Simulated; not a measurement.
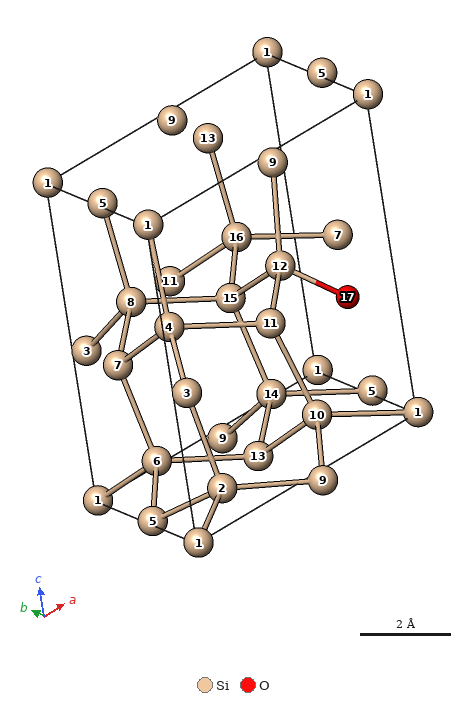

The starting structure (ball-and-stick view of the cell of the calculation, seen slightly off an axis; atoms are numbered from 1 in the order of the input).

**Run report: Si16O, molecular dynamics (part 1 of 4)**

Si16O (defect cell, 17 atoms in the cell), computed with DFT PBE, scalar-relativistic, plane waves, PAW, PAW set soft_1, spin-polarised.

It belongs to a series of runs on one base structure; here: dynamics from the start. Figures and captions count atoms from 1; the log counts them from 0 in places.

The input
```yaml
crystal:
  lattice:
    - [0.0, 5.43, 5.43]
    - [5.43, 0.0, 5.43]
    - [5.43, 5.43, 0.0]
  atoms:
    - { symbol: Si, position: [0.00506023, -0.00909604, 0.00318503] }
    - { symbol: Si, position: [0.18387756, 0.10425314, 0.08578994] }
    - { symbol: Si, position: [0.05080997, -0.02092903, 0.45675595] }
    - { symbol: Si, position: [0.08051362, 0.13122263, 0.63182706] }
    - { symbol: Si, position: [0.01870028, 0.47732264, 0.00092396] }
    - { symbol: Si, position: [0.12908754, 0.6161039, 0.12584516] }
    - { symbol: Si, position: [-0.01253389, 0.50497892, 0.50015838] }
    - { symbol: Si, position: [0.12653271, 0.61447314, 0.62759758] }
    - { symbol: Si, position: [0.55589138, -0.02990228, -0.024268] }
    - { symbol: Si, position: [0.62921022, 0.1103755, 0.13341431] }
    - { symbol: Si, position: [0.45166676, -0.00194607, 0.50873534] }
    - { symbol: Si, position: [0.58139857, 0.12827303, 0.61984804] }
    - { symbol: Si, position: [0.50340462, 0.48520695, 0.00529151] }
    - { symbol: Si, position: [0.64304313, 0.59676056, 0.12829054] }
    - { symbol: Si, position: [0.49583991, 0.49424268, 0.50433332] }
    - { symbol: Si, position: [0.61193613, 0.62496382, 0.63123861] }
    - { symbol: O, position: [0.81538427, 1.0627538, 0.43344606] }
magnetization:
  spin_polarized: true
basis:
  ecutwfc: 420.0
kpoints:
  mp_grid: { grid: [2, 2, 2] }
hamiltonian:
  xc: pbe
  pseudopotentials: { kind: paw, paw: { folder: soft_1 } }
scf:
  occupations: { method: fermi_dirac, width: 0.05 }
  lower_state_search: "off"
md:
  timestep: 1
  n_steps: 170
  ensemble: nvt_nose_hoover
  temperature: 1200.0
  initial_velocities: maxwell_boltzmann
  seed: 880734
  nose_hoover: { tau: 50.0, chain_length: 5 }
```

Run on 1 thread of Arm Neoverse V2, 24 GiB of memory available, shared host.

Launched with:
```bash
dft run input.yaml --threads 1 --pin off --max-ram 3072MiB --backend cpu --events-out ev --progress --plain --runs-dir out
```

Output
```
Warning: md: disabling space-group detection — thermal motion breaks the input geometry's symmetry, so no spatial operation reduces the k-mesh or symmetrises the density; time reversal is kept, so that k and −k are solved as one point where they differ and the mesh holds both, and exact exchange and, on two spinor components, a DFT+U term hold to it where the run has them: on two components no moment then forms, and a state that bears one, which a typed moment (crystal.atoms[].spin; refused beside efield: under a hybrid functional) reaches, can lie lower, under hf by electronvolts; crystal.symmetry.detect: false (a key that needs symmetry detection or time reversal refuses this as the deck is read) with time_reversal: false beside it drops time reversal too
Engine: dft, aarch64-unknown-linux-gnu
Pseudopotentials: kind: paw
Pseudopotential: Si, paw, valence charge 4, recommended cutoff 420 eV (normal), [file]
Pseudopotential: O, paw, valence charge 6, recommended cutoff 420 eV (normal), [file]
Functional definition: PBE
  parameter kappa = 0.804
  parameter beta = 0.06672455060314922
  exchange = pbe_x(kappa = kappa, mu = beta*pi^2/3)
  correlation = pbe_c(beta = beta)
Crystal: 17 atoms, lattice volume = 320.206 Å³
Basis set: ecut = 420 eV, 6231 PW (Γ), exchange–correlation on 108×108×108 points (8 copies of the dense FFT grid, shifted against one another)
Bands: 52, of which v1, the nominal top of the filled ones, is band 35 counted from 1 (34 counted from 0)
Symmetry: 1 space group operations
k-points: 8
Non-local potential: Si, projectors of the file, l = 0: 2, l = 1: 2, l = 2: 1
Non-local potential: O, projectors of the file, l = 0: 2, l = 1: 2, l = 2: 1
PAW form: soft (Blöchl's): semilocal exchange-correlation on the pseudo side does not see the compensation charge
PAW one-centre angular grid: Si, 110 points (default); XC on 64 Gauss nodes
PAW one-centre angular grid: O, 110 points (default); XC on 64 Gauss nodes
Initial density: superposition of atomic densities (chi_scale 0.1, normalization cell, long waves kept (reshape's long-wave potential 0.49 eV rms))
Initial wavefunctions: pseudopotential atomic-orbital guess
Functional: x = pbe(κ = 0.804, μ = 0.2195149727645171), c = pbe(β = 0.06672455060314922)
SCF iter   1: F=—  HF=-10743.786706 eV  |F-HF|=—  |Δ(HF+E_count)|=         —  Δρ=3.63e-2 (↑3.63e-2 ↓3.63e-2)  dr2=2.82e1  dr2_m=0.00e0  M=0.000 μB ∫|m|=0.000 μB  β_m=0.30  ethr=3.10e-3  ⟨swp⟩=11.0  Hψ=2624  notcnv=0  defer=7
preconditioner: auto → Kerker (q_TF=auto, 2.118 Å⁻¹)  [metal: Δε(μ)=0.048 eV  Ē_g=8.282 eV  σ=0.050 eV  W_gap=0.23  n_scr=58 (ndim 8)  ℏωp=17.4 eV  f_vac=0.000  D(μ)=4.56/eV (n_scr^D=14)]
spin=Collinear: Kerker preconditioning applied to the charge; magnetization (m = ρ↑ − ρ↓) channel mixes plain (no charge-response kernel on spin).
SCF iter   2: F=—  HF=-10740.944104 eV  |F-HF|=—  |Δ(HF+E_count)|=    2.84e0  Δρ=2.04e-2 (↑2.04e-2 ↓2.04e-2)  dr2=7.86e0  dr2_m=0.00e0  M=0.000 μB ∫|m|=0.000 μB  β_m=0.39  ethr=3.10e-3  ⟨swp⟩=3.5  Hψ=906  notcnv=0  defer=58
preconditioner: auto → Resta (q_TF=auto, 2.118 Å⁻¹)  ε∞=5.5  [insulator: Δε(μ)=0.315 eV  Ē_g=8.059 eV  σ=0.050 eV  W_gap=0.92  n_scr=58 (ndim 8)  ℏωp=17.1 eV  f_vac=0.000  D(μ)=0.40/eV (n_scr^D=0)  ε∞_Penn≈5.5]
spin=Collinear: Resta preconditioning applied to the charge; magnetization (m = ρ↑ − ρ↓) channel mixes plain (no charge-response kernel on spin).
SCF iter   3: F=—  HF=-10739.641055 eV  |F-HF|=—  |Δ(HF+E_count)|=    1.30e0  Δρ=1.19e-2 (↑1.19e-2 ↓1.19e-2)  dr2=3.18e0  dr2_m=0.00e0  M=0.000 μB ∫|m|=0.000 μB  β_m=0.50  ethr=3.10e-3  ⟨swp⟩=2.9  Hψ=848  notcnv=0  defer=59
SCF iter   4: F=—  HF=-10730.634153 eV  |F-HF|=—  |Δ(HF+E_count)|=    9.01e0  Δρ=1.78e-2 (↑1.38e-2 ↓1.78e-2)  dr2=1.48e0  dr2_m=5.74e-1  M=7.782 μB ∫|m|=7.782 μB  ethr=3.10e-3  ⟨swp⟩=3.6  Hψ=715  notcnv=0  defer=59
Mixer restart at iter 4: flushing history
SCF iter   5: F=—  HF=-10737.883692 eV  |F-HF|=—  |Δ(HF+E_count)|=         —  Δρ=1.40e-2 (↑1.40e-2 ↓1.39e-2)  dr2=2.44e-1  dr2_m=5.42e-1  M=0.225 μB ∫|m|=0.397 μB  β_m=0.50  ethr=2.12e-3  ⟨swp⟩=4.7  Hψ=1638  notcnv=0  defer=66
SCF iter   6: F=—  HF=-10738.589595 eV  |F-HF|=—  |Δ(HF+E_count)|=   7.06e-1  Δρ=7.88e-3 (↑6.88e-3 ↓7.88e-3)  dr2=5.96e-2  dr2_m=1.48e-1  M=0.037 μB ∫|m|=0.211 μB  β_m=0.72  ethr=3.48e-4  ⟨swp⟩=3.1  Hψ=1681  notcnv=0  defer=101
Mixer restart at iter 6: flushing history
SCF iter   7: F=—  HF=-10738.887965 eV  |F-HF|=—  |Δ(HF+E_count)|=         —  Δρ=2.85e-3 (↑2.85e-3 ↓2.85e-3)  dr2=9.51e-2  dr2_m=0.00e0  M=0.000 μB ∫|m|=0.000 μB  β_m=0.72  ethr=8.51e-5  ⟨swp⟩=5.2  Hψ=1102  notcnv=0  defer=57
SCF iter   8: F=—  HF=-10738.882088 eV  |F-HF|=—  |Δ(HF+E_count)|=   5.88e-3  Δρ=2.47e-3 (↑2.47e-3 ↓2.47e-3)  dr2=5.72e-2  dr2_m=0.00e0  M=0.000 μB ∫|m|=0.000 μB  β_m=0.57  ethr=8.51e-5  ⟨swp⟩=2.8  Hψ=883  notcnv=0  defer=65
SCF iter   9: F=—  HF=-10738.869157 eV  |F-HF|=—  |Δ(HF+E_count)|=   1.29e-2  Δρ=2.48e-4 (↑2.48e-4 ↓2.48e-4)  dr2=1.35e-3  dr2_m=0.00e0  M=0.000 μB ∫|m|=0.000 μB  β_m=0.78  ethr=8.17e-5  ⟨swp⟩=2.0  Hψ=694  notcnv=0  defer=65
SCF iter  10: F=—  HF=-10738.869933 eV  |F-HF|=—  |Δ(HF+E_count)|=   7.76e-4  Δρ=3.86e-5 (↑3.86e-5 ↓3.86e-5)  dr2=4.03e-5  dr2_m=0.00e0  M=0.000 μB ∫|m|=0.000 μB  β_m=0.78  ethr=1.93e-6  ⟨swp⟩=2.0  Hψ=636  notcnv=0  defer=65
SCF iter  11: F=—  HF=-10738.869876 eV  |F-HF|=—  |Δ(HF+E_count)|=   5.70e-5  Δρ=1.21e-5 (↑1.21e-5 ↓1.21e-5)  dr2=2.14e-6  dr2_m=0.00e0  M=0.000 μB ∫|m|=0.000 μB  β_m=0.89  ethr=5.76e-8  ⟨swp⟩=2.1  Hψ=549  notcnv=0  defer=65
SCF iter  12: F=-10738.869877 eV  HF=-10738.869877 eV  |F-HF|=3.83e-8  |Δ(HF+E_count)|=   1.22e-6  Δρ=2.19e-6 (↑2.19e-6 ↓2.19e-6)  dr2=9.38e-8  dr2_m=0.00e0  M=0.000 μB ∫|m|=0.000 μB  ethr=1.43e-10  ⟨swp⟩=4.0  Hψ=1667  notcnv=0
SCF 1 converged in 12 iterations: F = -10738.869877 eV  dr2 = 9.38e-8
  greatest PAW one-centre occupation: 0.870 electrons in one spin orbital (limit 2), on the O atom at site 16 (counted from 0), in its partial waves of l = 0
md step     0: t =     0.00 fs  T =  1200.0 K  F+E_penalty+E_count = -10738.86987733 eV  E_kin = 2.481792 eV  conserved = -10736.38808535 eV  (12 SCF iters)
Initial density: handed on by an earlier stage of this run
Initial wavefunctions: those handed on with the density
iter 1 solved again at ethr=5.24e-6 eV; its pass at ethr=3.10e-3 eV (dr2=3.67e-3 eV) is discarded
SCF iter   1: F=—  HF=-10738.857120 eV  |F-HF|=—  |Δ(HF+E_count)|=         —  Δρ=6.27e-4 (↑6.27e-4 ↓6.27e-4)  dr2=4.36e-3  dr2_m=0.00e0  M=0.000 μB ∫|m|=0.000 μB  β_m=0.30  ethr=5.24e-6  ⟨swp⟩=6.9  Hψ=2315  notcnv=0  defer=4
preconditioner: auto → Resta (q_TF=auto, 2.118 Å⁻¹)  ε∞=5.5  [insulator: Δε(μ)=0.503 eV  Ē_g=8.070 eV  σ=0.050 eV  W_gap=0.99  n_scr=58 (ndim 8)  ℏωp=17.1 eV  f_vac=0.000  D(μ)=0.08/eV (n_scr^D=0)  ε∞_Penn≈5.5]
spin=Collinear: Resta preconditioning applied to the charge; magnetization (m = ρ↑ − ρ↓) channel mixes plain (no charge-response kernel on spin).
SCF iter   2: F=—  HF=-10738.856507 eV  |F-HF|=—  |Δ(HF+E_count)|=   6.14e-4  Δρ=4.01e-4 (↑4.01e-4 ↓4.01e-4)  dr2=1.71e-3  dr2_m=0.00e0  M=0.000 μB ∫|m|=0.000 μB  β_m=0.51  ethr=5.24e-6  ⟨swp⟩=2.2  Hψ=463  notcnv=0  defer=1
SCF iter   3: F=—  HF=-10738.856211 eV  |F-HF|=—  |Δ(HF+E_count)|=   2.96e-4  Δρ=1.33e-4 (↑1.33e-4 ↓1.33e-4)  dr2=1.71e-4  dr2_m=0.00e0  M=0.000 μB ∫|m|=0.000 μB  β_m=0.54  ethr=2.44e-6  ⟨swp⟩=2.0  Hψ=696  notcnv=0
SCF iter   4: F=—  HF=-10738.856194 eV  |F-HF|=—  |Δ(HF+E_count)|=   1.69e-5  Δρ=3.01e-5 (↑3.01e-5 ↓3.01e-5)  dr2=1.54e-5  dr2_m=0.00e0  M=0.000 μB ∫|m|=0.000 μB  β_m=0.77  ethr=2.44e-7  ⟨swp⟩=2.0  Hψ=672  notcnv=0
SCF iter   5: F=—  HF=-10738.856153 eV  |F-HF|=—  |Δ(HF+E_count)|=   4.14e-5  Δρ=4.91e-6 (↑4.91e-6 ↓4.91e-6)  dr2=3.91e-7  dr2_m=0.00e0  M=0.000 μB ∫|m|=0.000 μB  β_m=0.88  ethr=2.20e-8  ⟨swp⟩=2.9  Hψ=700  notcnv=0
SCF iter   6: F=-10738.856153 eV  HF=-10738.856153 eV  |F-HF|=1.53e-8  |Δ(HF+E_count)|=   2.47e-7  Δρ=1.30e-6 (↑1.30e-6 ↓1.30e-6)  dr2=3.24e-8  dr2_m=0.00e0  M=0.000 μB ∫|m|=0.000 μB  ethr=1.43e-10  ⟨swp⟩=4.2  Hψ=1258  notcnv=0
SCF 2 converged in 6 iterations: F = -10738.856153 eV  dr2 = 3.24e-8
md step     1: t =     1.00 fs  T =  1193.4 K  F+E_penalty+E_count = -10738.85615291 eV  E_kin = 2.468125 eV  conserved = -10736.38802966 eV  (6 SCF iters)
[... from here on the SCF iterations and repeated set-up lines of each step are left out, up to the last step ...]
md step     2: t =     2.00 fs  T =  1173.5 K  F+E_penalty+E_count = -10738.81497745 eV  E_kin = 2.427083 eV  conserved = -10736.38791018 eV  (6 SCF iters)
md step     3: t =     3.00 fs  T =  1141.3 K  F+E_penalty+E_count = -10738.74813862 eV  E_kin = 2.360472 eV  conserved = -10736.38774141 eV  (6 SCF iters)
md step     4: t =     4.00 fs  T =  1098.0 K  F+E_penalty+E_count = -10738.65821839 eV  E_kin = 2.270907 eV  conserved = -10736.38753643 eV  (6 SCF iters)
md step     5: t =     5.00 fs  T =  1045.2 K  F+E_penalty+E_count = -10738.54839475 eV  E_kin = 2.161608 eV  conserved = -10736.38730642 eV  (6 SCF iters)
md step     6: t =     6.00 fs  T =   984.6 K  F+E_penalty+E_count = -10738.42225912 eV  E_kin = 2.036216 eV  conserved = -10736.38706072 eV  (6 SCF iters)
md step     7: t =     7.00 fs  T =   918.0 K  F+E_penalty+E_count = -10738.28365769 eV  E_kin = 1.898618 eV  conserved = -10736.38680776 eV  (6 SCF iters)
md step     8: t =     8.00 fs  T =   847.5 K  F+E_penalty+E_count = -10738.13655859 eV  E_kin = 1.752813 eV  conserved = -10736.38655450 eV  (6 SCF iters)
md step     9: t =     9.00 fs  T =   775.0 K  F+E_penalty+E_count = -10737.98494190 eV  E_kin = 1.602799 eV  conserved = -10736.38630634 eV  (6 SCF iters)
md step    10: t =    10.00 fs  T =   702.3 K  F+E_penalty+E_count = -10737.83270686 eV  E_kin = 1.452471 eV  conserved = -10736.38606849 eV  (6 SCF iters)
md step    11: t =    11.00 fs  T =   631.3 K  F+E_penalty+E_count = -10737.68359001 eV  E_kin = 1.305547 eV  conserved = -10736.38584556 eV  (6 SCF iters)
md step    12: t =    12.00 fs  T =   563.5 K  F+E_penalty+E_count = -10737.54108855 eV  E_kin = 1.165490 eV  conserved = -10736.38564215 eV  (6 SCF iters)
md step    13: t =    13.00 fs  T =   500.7 K  F+E_penalty+E_count = -10737.40838603 eV  E_kin = 1.035439 eV  conserved = -10736.38546308 eV  (6 SCF iters)
md step    14: t =    14.00 fs  T =   443.9 K  F+E_penalty+E_count = -10737.28827988 eV  E_kin = 0.918144 eV  conserved = -10736.38531284 eV  (6 SCF iters)
md step    15: t =    15.00 fs  T =   394.5 K  F+E_penalty+E_count = -10737.18311330 eV  E_kin = 0.815907 eV  conserved = -10736.38519546 eV  (6 SCF iters)
md step    16: t =    16.00 fs  T =   353.2 K  F+E_penalty+E_count = -10737.09471585 eV  E_kin = 0.730530 eV  conserved = -10736.38511404 eV  (6 SCF iters)
md step    17: t =    17.00 fs  T =   320.7 K  F+E_penalty+E_count = -10737.02435824 eV  E_kin = 0.663275 eV  conserved = -10736.38507018 eV  (6 SCF iters)
md step    18: t =    18.00 fs  T =   297.3 K  F+E_penalty+E_count = -10736.97272608 eV  E_kin = 0.614848 eV  conserved = -10736.38506418 eV  (6 SCF iters)
md step    19: t =    19.00 fs  T =   283.1 K  F+E_penalty+E_count = -10736.93991684 eV  E_kin = 0.585395 eV  conserved = -10736.38509490 eV  (6 SCF iters)
md step    20: t =    20.00 fs  T =   277.8 K  F+E_penalty+E_count = -10736.92546149 eV  E_kin = 0.574526 eV  conserved = -10736.38515902 eV  (6 SCF iters)
md step    21: t =    21.00 fs  T =   281.1 K  F+E_penalty+E_count = -10736.92837095 eV  E_kin = 0.581362 eV  conserved = -10736.38525165 eV  (6 SCF iters)
md step    22: t =    22.00 fs  T =   292.3 K  F+E_penalty+E_count = -10736.94720521 eV  E_kin = 0.604596 eV  conserved = -10736.38536711 eV  (6 SCF iters)
md step    23: t =    23.00 fs  T =   310.7 K  F+E_penalty+E_count = -10736.98016131 eV  E_kin = 0.642576 eV  conserved = -10736.38549855 eV  (6 SCF iters)
md step    24: t =    24.00 fs  T =   335.3 K  F+E_penalty+E_count = -10737.02517483 eV  E_kin = 0.693401 eV  conserved = -10736.38563845 eV  (6 SCF iters)
md step    25: t =    25.00 fs  T =   365.1 K  F+E_penalty+E_count = -10737.08002977 eV  E_kin = 0.755020 eV  conserved = -10736.38577949 eV  (6 SCF iters)
md step    26: t =    26.00 fs  T =   399.1 K  F+E_penalty+E_count = -10737.14246929 eV  E_kin = 0.825333 eV  conserved = -10736.38591482 eV  (6 SCF iters)
md step    27: t =    27.00 fs  T =   436.3 K  F+E_penalty+E_count = -10737.21030090 eV  E_kin = 0.902291 eV  conserved = -10736.38603836 eV  (6 SCF iters)
md step    28: t =    28.00 fs  T =   475.8 K  F+E_penalty+E_count = -10737.28148810 eV  E_kin = 0.983979 eV  conserved = -10736.38614553 eV  (6 SCF iters)
md step    29: t =    29.00 fs  T =   516.7 K  F+E_penalty+E_count = -10737.35422050 eV  E_kin = 1.068683 eV  conserved = -10736.38623376 eV  (6 SCF iters)
md step    30: t =    30.00 fs  T =   558.4 K  F+E_penalty+E_count = -10737.42695424 eV  E_kin = 1.154923 eV  conserved = -10736.38630284 eV  (6 SCF iters)
md step    31: t =    31.00 fs  T =   600.3 K  F+E_penalty+E_count = -10737.49841626 eV  E_kin = 1.241462 eV  conserved = -10736.38635496 eV  (6 SCF iters)
md step    32: t =    32.00 fs  T =   641.8 K  F+E_penalty+E_count = -10737.56756982 eV  E_kin = 1.327266 eV  conserved = -10736.38639468 eV  (6 SCF iters)
md step    33: t =    33.00 fs  T =   682.5 K  F+E_penalty+E_count = -10737.63354498 eV  E_kin = 1.411438 eV  conserved = -10736.38642827 eV  (6 SCF iters)
md step    34: t =    34.00 fs  T =   722.0 K  F+E_penalty+E_count = -10737.69554578 eV  E_kin = 1.493125 eV  conserved = -10736.38646214 eV  (6 SCF iters)
```

Time and hardware: the PBE dynamics run behind this (17 atoms in its input) took 15 min on one thread of Arm Neoverse V2. The machine was shared, so the time is rough. The program was a development build.
